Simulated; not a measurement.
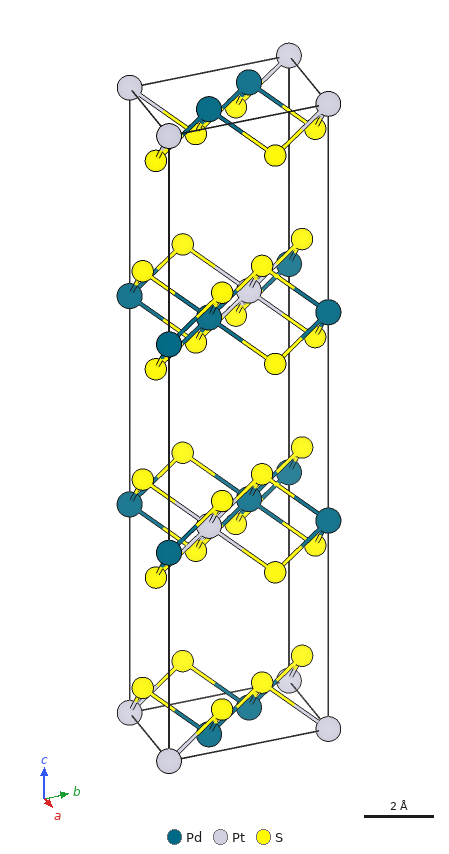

Ball-and-stick representation of a periodic structure, projected slightly off an axis. The conventional unit cell is drawn as a box.

Pd₂PtS₆, space group R-3 (No. 148), a = 6.171 Å, b = 6.171 Å, c = 18.854 Å, α = 90.00°, β = 90.00°, γ = 120.00°. Its origin is a structure type filled with these elements by a generator (whether the compound takes this form wasn't checked). Earlier steps of the study may have refined or changed the cell and positions. An electronic-structure calculation with the program was run on it.

This one geometry was computed with an electronic-structure code (DFT, plane waves, PAW) at three levels of theory: PBE, r2SCAN and LDA.

Q: Which level gives the highest pressure at this volume, and what does that say about its equilibrium volume?

A: Highest: PBE (0.0 GPa), which points to the largest equilibrium volume. Lowest, with the smallest volume: LDA (-5.7 GPa). Levels within 0.5 GPa of each other can't be told apart.

Q: How does the band gap change with the level of theory?

A: LDA: a gap of 0.93 eV, indirect; PBE: a gap of 1.03 eV, indirect; r2SCAN: a gap of 1.18 eV, indirect.

Q: Collect the results in a table.

A:
| level | cutoff (eV) | k-mesh of the run's cell | gap (eV) | pressure (GPa) |
| --- | --- | --- | --- | --- |
| PBE | 420 | 6×6×6 | 1.03 | 0.0 |
| r2SCAN | 500 | 6×6×6 | 1.18 | -1.8 |
| LDA | 420 | 6×6×6 | 0.93 | -5.7 |

Gaps are taken on the k-mesh, the band path or extra points of each run.

Wall-clock times with 9 atoms in the input: LDA single point, 2.2 min; PBE single point, 2.6 min; r2SCAN single point, 3 min. They ran on one thread of Intel Xeon 6975P-C (Granite Rapids). Launch command: `dft run input.yaml --threads 1 --pin off --max-ram 2560MiB --backend cpu --events-out ev --progress --plain --runs-dir out`. This isn't a like-for-like benchmark. The hosts were shared, and the program was a development build.
